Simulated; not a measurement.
# Calculations on C$_{3}$H$_{10}$N$_{2}$

### Relaxation

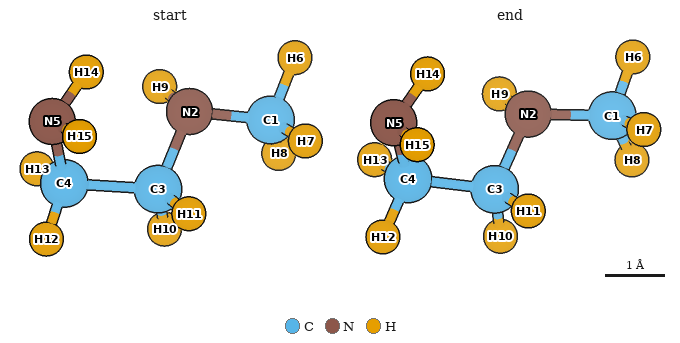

The structure of C$_{3}$H$_{10}$N$_{2}$ before (left) and after (right) a relaxation, at one scale.

Style: ball-and-stick. Shown at a tilt.

The run was meant to prepare an end point of a later path (inversion) calculation, from a guessed geometry; whether the relaxed structure still is that end point isn't judged here.

All numbers below come from an electronic-structure code, RKS PBE-D4/def2-SVP. Set-up: no spin polarisation; force threshold 0.015 eV/Å; at most 40 steps.

Summarise the run.

Answer. The energy falls by 0.840 eV in 6 geometry steps. The largest force component goes from 6.9 to 0.011 eV/Å. The atom that moves furthest after the best rigid fit is H8 (0.27 Å). By element the largest moves are H 0.27 Å, N 0.15 Å, C 0.10 Å. Among the contacts that change: C4–H13 0.996 → 1.116 Å, C3–C4 1.622 → 1.537 Å, C1–H8 1.037 → 1.122 Å, C3–H11 1.061 → 1.115 Å. Bond angles that change, for instance: H12–C4–H13 113.7° → 105.4°, C3–C4–N5 107.5° → 115.2°, H7–C1–H8 112.9° → 106.8°.

### Relaxation

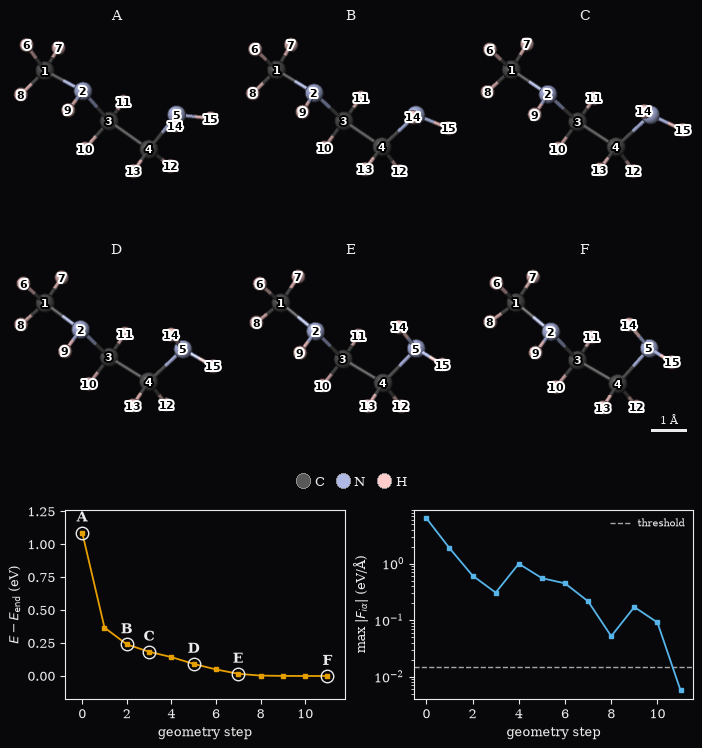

Frames of a relaxation of C3H10N2, marked on the history of the run. A ball-and-stick model, seen from a free direction.

The run was meant to prepare an end point of a later path (inversion) calculation, from a guessed geometry; whether the relaxed structure still is that end point isn't judged here.

Computed with RKS PBE-D4/def2-SVP. (no spin polarisation; force threshold 0.015 eV/Å; at most 40 steps)

**Describe the path.**

Over 11 geometry steps the energy falls by 1.090 eV. The largest force component goes from 6.3 to 0.0057 eV/Å. The largest move after the best rigid fit is that of H14, 1.35 Å. Largest moves by element: H 1.35 Å, N 0.32 Å, C 0.18 Å. Among the contacts that change: C4–H13 0.996 → 1.126 Å, C3–C4 1.622 → 1.528 Å, C1–H8 1.037 → 1.123 Å, C3–H11 1.061 → 1.112 Å. Bond angles that change, for instance: H12–C4–H13 113.7° → 105.6°, H7–C1–H8 112.9° → 106.8°, C1–N2–C3 108.9° → 114.5°. Among other motions, groups turn about C4–N5 by about 70°. Cost: 29 s on 2 threads of Intel(R) Xeon(R) Platinum 8375C CPU @ 2.90GHz (Ice Lake), on a shared host, peak memory 0.17 GiB. From step 0 to 2: H15 moves most (0.31 Å), energy −0.849 eV. From step 2 to 3: H14 moves most (0.20 Å), energy −0.056 eV. From step 3 to 5: H14 moves most (0.39 Å), energy −0.092 eV. From step 5 to 7: H14 moves most (0.39 Å), energy −0.075 eV. From step 7 to 11: H15 moves most (0.22 Å), energy −0.017 eV.

```csv
step,"E − E(0), eV","largest force component, eV/Å"
0,0.0000,6.3489
1,-0.7221,1.8760
2,-0.8495,0.6127
3,-0.9056,0.3067
4,-0.9463,0.9946
5,-0.9978,0.5531
6,-1.0399,0.4474
7,-1.0731,0.2150
8,-1.0866,0.0520
9,-1.0889,0.1707
10,-1.0897,0.0909
11,-1.0899,0.0057
```

### Path

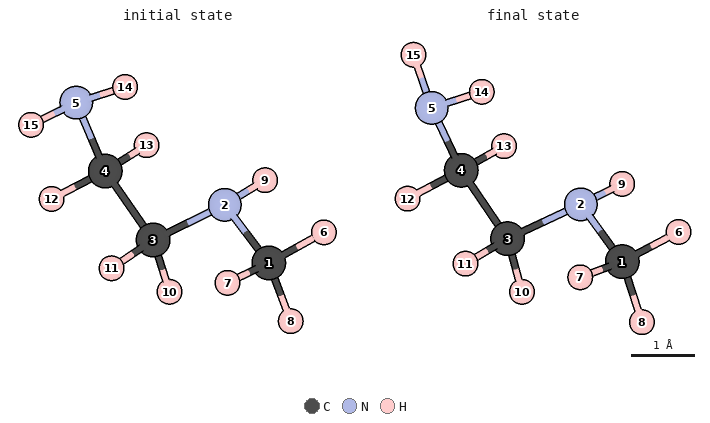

The two relaxed end points of a path for C3H10N2. Style: ball-and-stick. Shown from a free direction.

The calculation used an electronic-structure code, RKS PBE-D4/def2-SVP.

The input:
```yaml
crystal:
  periodic: [false, false, false]
  atoms:
    - { symbol: C, position_ang: [-1.466056, 0.001616, 1.568103] }
    - { symbol: "N", position_ang: [-0.312675, 0.376179, 0.771492] }
    - { symbol: C, position_ang: [0.19139, -0.677543, -0.097476] }
    - { symbol: C, position_ang: [1.295497, -0.126061, -1.012944] }
    - { symbol: "N", position_ang: [0.902539, 1.00343, -1.848779] }
    - { symbol: H, position_ang: [-1.762359, 0.839476, 2.231832] }
    - { symbol: H, position_ang: [-2.329035, -0.211539, 0.901356] }
    - { symbol: H, position_ang: [-1.320278, -0.907877, 2.209381] }
    - { symbol: H, position_ang: [0.446602, 0.698189, 1.385242] }
    - { symbol: H, position_ang: [0.563575, -1.581594, 0.459508] }
    - { symbol: H, position_ang: [-0.657452, -1.034437, -0.726063] }
    - { symbol: H, position_ang: [1.686164, -0.945014, -1.653912] }
    - { symbol: H, position_ang: [2.156159, 0.187105, -0.375141] }
    - { symbol: H, position_ang: [0.372221, 1.649056, -1.243504] }
    - { symbol: H, position_ang: [0.211908, 0.678115, -2.539895] }
basis:
  gaussian: { orbitals: def2-SVP }
hamiltonian:
  xc: pbe
  dispersion: d4
neb:
  order_check: false
  images: 7
  f_tol: 0.03
  max_iterations: 60
  initial_path: idpp
  final_atoms:
    - { symbol: C, position_ang: [-1.45391481, 0.00173898, 1.6194152] }
    - { symbol: "N", position_ang: [-0.33780111, 0.3660727, 0.76643552] }
    - { symbol: C, position_ang: [0.15986776, -0.71648389, -0.0733461] }
    - { symbol: C, position_ang: [1.18171858, -0.18330548, -1.07590778] }
    - { symbol: "N", position_ang: [0.5351448, 0.77746415, -1.95987669] }
    - { symbol: H, position_ang: [-1.74829401, 0.86329947, 2.25278243] }
    - { symbol: H, position_ang: [-2.33330466, -0.2632721, 0.99456793] }
    - { symbol: H, position_ang: [-1.26241204, -0.87184049, 2.29789986] }
    - { symbol: H, position_ang: [0.43475232, 0.7288984, 1.33990359] }
    - { symbol: H, position_ang: [0.60150243, -1.56976394, 0.50759295] }
    - { symbol: H, position_ang: [-0.70293682, -1.12994184, -0.64067123] }
    - { symbol: H, position_ang: [1.58277146, -1.03628748, -1.66727218] }
    - { symbol: H, position_ang: [2.05640262, 0.21866306, -0.49219663] }
    - { symbol: H, position_ang: [0.03064445, 1.44496105, -1.35804063] }
    - { symbol: H, position_ang: [1.23405903, 1.3188984, -2.48208624] }
```

Launched with:
```bash
dft run input.yaml --threads 2 --pin off --max-ram 3072MiB --backend cpu --events-out ev --progress --plain --runs-dir out
```

Predict the minimum-energy path and its barrier.

Forward barrier 0.230 eV, backward barrier 0.218 eV, with image 4 at the top; the reaction energy is +0.013 eV. The motion is an umbrella inversion at N5. No bond forms or breaks between the ends. Among the angles between lasting bonds that change up to the highest image: H14–N5–H15 104.3° → 120.1°, C4–N5–H15 108.7° → 122.1°. The band converged in 6 iterations. The largest component of the band force went from 0.94 to 0.028 eV/Å. The climbing image converged on the top of the path. Its vibrational analysis gives one imaginary mode (622i cm⁻¹), as a transition state must have.

Energies of the converged images:

```json
{"image": "0", "path (Å)": "0.00", "E (eV)": "0.000"}
{"image": "1", "path (Å)": "0.29", "E (eV)": "0.011"}
{"image": "2", "path (Å)": "0.58", "E (eV)": "0.049"}
{"image": "3", "path (Å)": "0.88", "E (eV)": "0.119"}
{"image": "4", "path (Å)": "1.17", "E (eV)": "0.230"}
{"image": "5", "path (Å)": "1.36", "E (eV)": "0.162"}
{"image": "6", "path (Å)": "1.55", "E (eV)": "0.057"}
{"image": "7", "path (Å)": "1.74", "E (eV)": "0.019"}
{"image": "8", "path (Å)": "1.94", "E (eV)": "0.013"}
```

The geometry at the top of the path:

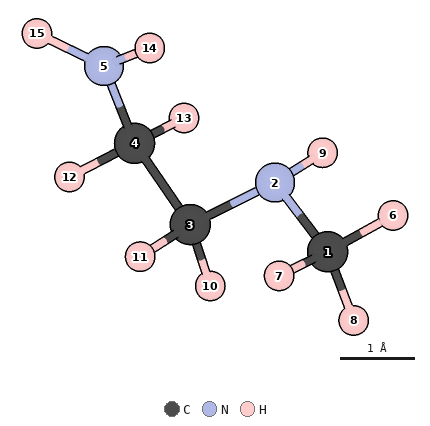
